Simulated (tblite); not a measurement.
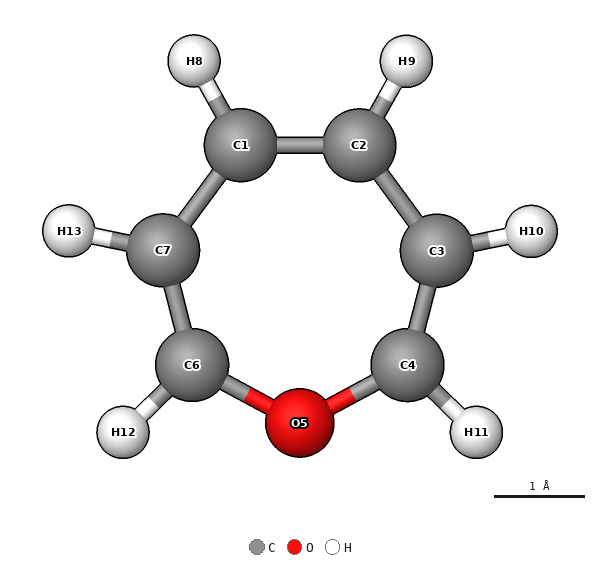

Fig. 1: The input geometry (ball-and-stick view, seen on its broad side; atoms are numbered from 1 in the order of the input).

# Saddle-point search of C6H6O

System: C6H6O.
Method: GFN2-xTB saddle search (eigenvector following) and harmonic vibrations, gas phase (tblite 0.8.0).

The program's output
```
step      E/eV     max force
  0    -541.21572   0.0481
  1    -541.21813   0.0266
  2    -541.21815   0.0014
lowest wavenumbers (cm-1): -66.5 230.7 375.8 389.7 444.4 519.3
```

Trajectory as extended XYZ (Å, eV, eV/Å), 3 frames, from step=0 to step=2
```
13
Properties=species:S:1:pos:R:3:forces:R:3 step=0 energy=-541.21572
C    -0.3749    1.4111   -0.0349    0.0210  -0.0040  -0.0010
C     0.9249    1.1307    0.0036   -0.0210   0.0040  -0.0190
C     1.5262   -0.2083    0.0321    0.0040  -0.0020  -0.0260
C     0.9340   -1.3956    0.0242   -0.0020  -0.0020   0.0070
O    -0.3841   -1.7751    0.0475   -0.0040  -0.0070  -0.0180
C    -1.4279   -0.8852    0.0210    0.0030   0.0050  -0.0080
C    -1.4763    0.4404   -0.0165   -0.0020  -0.0030  -0.0180
H    -0.6889    2.4442   -0.0848   -0.0010   0.0050   0.0280
H     1.6391    1.9418   -0.0154    0.0010   0.0070   0.0130
H     2.6063   -0.2200    0.0288    0.0040  -0.0040  -0.0160
H     1.5312   -2.2992    0.0019    0.0000   0.0030   0.0480
H    -2.3452   -1.4612    0.0313    0.0010   0.0030  -0.0010
H    -2.4644    0.8763   -0.0388   -0.0040  -0.0040   0.0120
13
Properties=species:S:1:pos:R:3:forces:R:3 step=1 energy=-541.21813
C    -0.3750    1.4119   -0.0288    0.0070   0.0040   0.0000
C     0.9250    1.1307   -0.0162   -0.0110   0.0030   0.0000
C     1.5263   -0.2086    0.0122   -0.0040  -0.0140   0.0000
C     0.9340   -1.3961    0.0315    0.0110  -0.0060   0.0000
O    -0.3844   -1.7759    0.0317    0.0050   0.0010   0.0000
C    -1.4275   -0.8852    0.0091    0.0010   0.0010   0.0000
C    -1.4762    0.4406   -0.0165    0.0010   0.0000   0.0000
H    -0.6898    2.4463   -0.0500    0.0050  -0.0120   0.0000
H     1.6390    1.9425   -0.0276    0.0000  -0.0010   0.0000
H     2.6065   -0.2212    0.0182   -0.0010   0.0010   0.0000
H     1.5321   -2.2999    0.0516   -0.0150   0.0220   0.0000
H    -2.3452   -1.4607    0.0150    0.0000   0.0000   0.0000
H    -2.4649    0.8756   -0.0301    0.0010  -0.0010   0.0000
13
Properties=species:S:1:pos:R:3:forces:R:3 step=2 energy=-541.21815
C    -0.3749    1.4117   -0.0289    0.0000   0.0000   0.0000
C     0.9250    1.1306   -0.0163    0.0000   0.0000   0.0000
C     1.5263   -0.2087    0.0126    0.0000   0.0000   0.0000
C     0.9339   -1.3958    0.0314    0.0000  -0.0010  -0.0010
O    -0.3843   -1.7759    0.0308    0.0000   0.0000   0.0000
C    -1.4275   -0.8852    0.0089    0.0000   0.0000   0.0000
C    -1.4761    0.4405   -0.0162    0.0000   0.0000   0.0000
H    -0.6894    2.4457   -0.0506    0.0000   0.0000   0.0000
H     1.6390    1.9423   -0.0281    0.0000   0.0000   0.0000
H     2.6065   -0.2210    0.0191    0.0000   0.0000   0.0000
H     1.5316   -2.2990    0.0516    0.0000   0.0000   0.0010
H    -2.3452   -1.4608    0.0151    0.0000   0.0000   0.0000
H    -2.4648    0.8755   -0.0293    0.0000   0.0000   0.0000
```

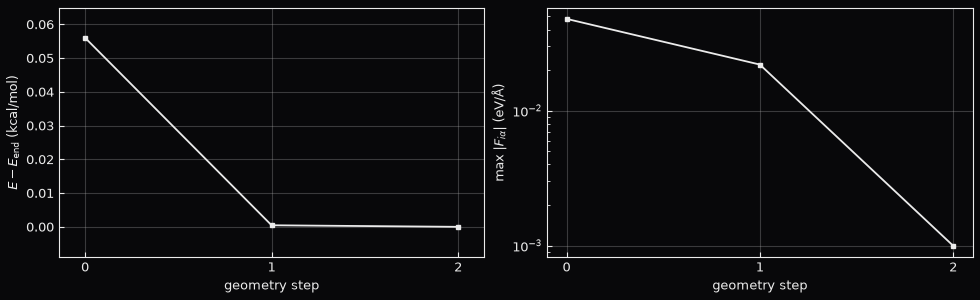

Fig. 2: Progress of the saddle-point search, step by step (steps are counted from 0).

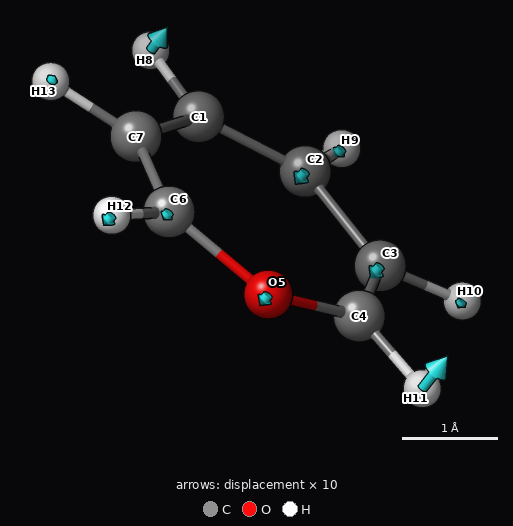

Fig. 3: The starting structure with the displacements as teal arrows, magnified 10 times (ball-and-stick view, seen at a tilt). The two geometries are laid on each other by the best rigid fit. H11 moves most after the best rigid fit: 0.050 Å. Largest moves by element: H 0.050 Å, C 0.020 Å, O 0.017 Å. Over 2 geometry steps the energy falls by 0.06 kcal/mol. Largest force component: 0.048 eV/Å at the start, 0.001 eV/Å at the end. (Atoms are counted from 1 in the order of the input.)

This output came from the following input.

The input
```
{"job": {"xc": "GFN2-xTB", "basis": "xTB", "kind": "saddle"}, "charge": 0, "multiplicity": 1}
C     -0.374905     1.411093    -0.034929
C      0.924887     1.130706     0.003639
C      1.526216    -0.208298     0.032060
C      0.934007    -1.395645     0.024225
O     -0.384143    -1.775056     0.047543
C     -1.427868    -0.885165     0.021009
C     -1.476271     0.440388    -0.016519
H     -0.688881     2.444248    -0.084828
H      1.639088     1.941832    -0.015449
H      2.606314    -0.219970     0.028833
H      1.531165    -2.299211     0.001941
H     -2.345238    -1.461181     0.031281
H     -2.464371     0.876259    -0.038806
```

The first line tells a small driver script what to run in tblite; the rest is the geometry in Å.

Launched with:
```bash
OMP_NUM_THREADS=1 python <driver script> task.json out
```

Results in brief

- outcome: converged
- total energy: −541.2181 eV
- point group: C2v
- hardware: 1 CPU thread, shared host
- wall time: 1.1 s
- peak memory: 0.19 GiB

Hardware used: one thread of Intel Xeon at 2.6 GHz. The machine was shared with other jobs.
